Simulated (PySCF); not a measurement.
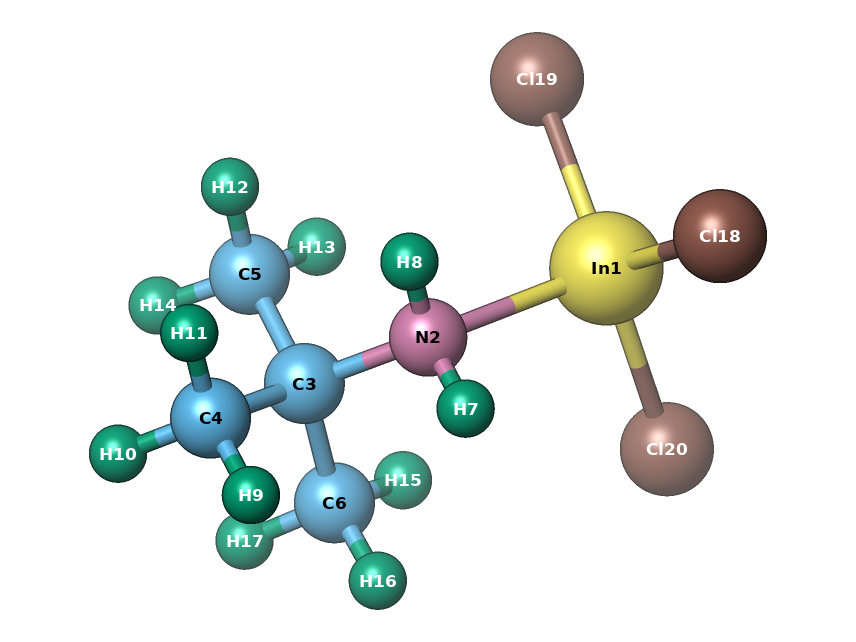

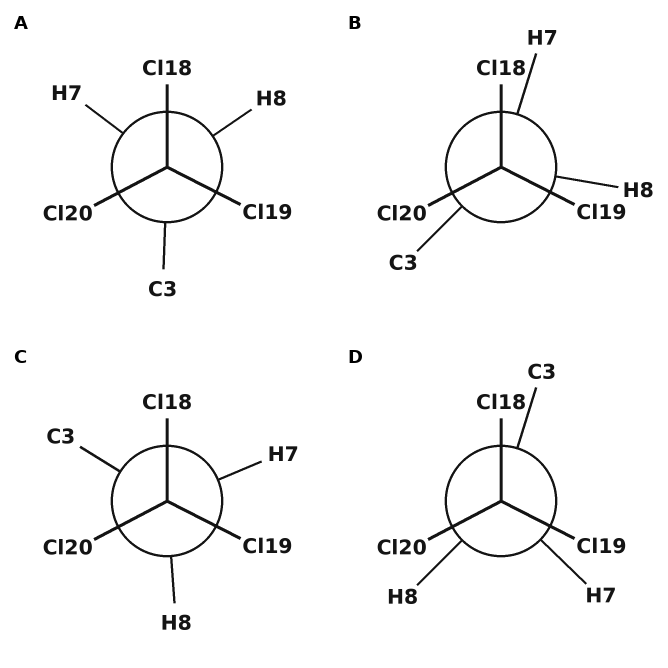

Atoms fade into the background with distance from the viewer. Bonds that would overlap in a projection are set slightly apart. Computed geometry: PBE0-D3(BJ)/def2-SVP optimisation. No frequency run is at hand to confirm it as a minimum.

Q: Which Newman projection shows the view along In1–N2, with In1 in front?

A: A. The torsion angle Cl18–In1–N2–C3 is −178°, antiperiplanar (anti).

Run time: the PBE0-D3(BJ)/def2-SVP geometry optimisation behind this (20 atoms in its input) took 25 min (wall time) on one thread of Intel Xeon at 2.5 GHz, with a peak memory of 1.2 GiB. The host was shared, so the time is rough.
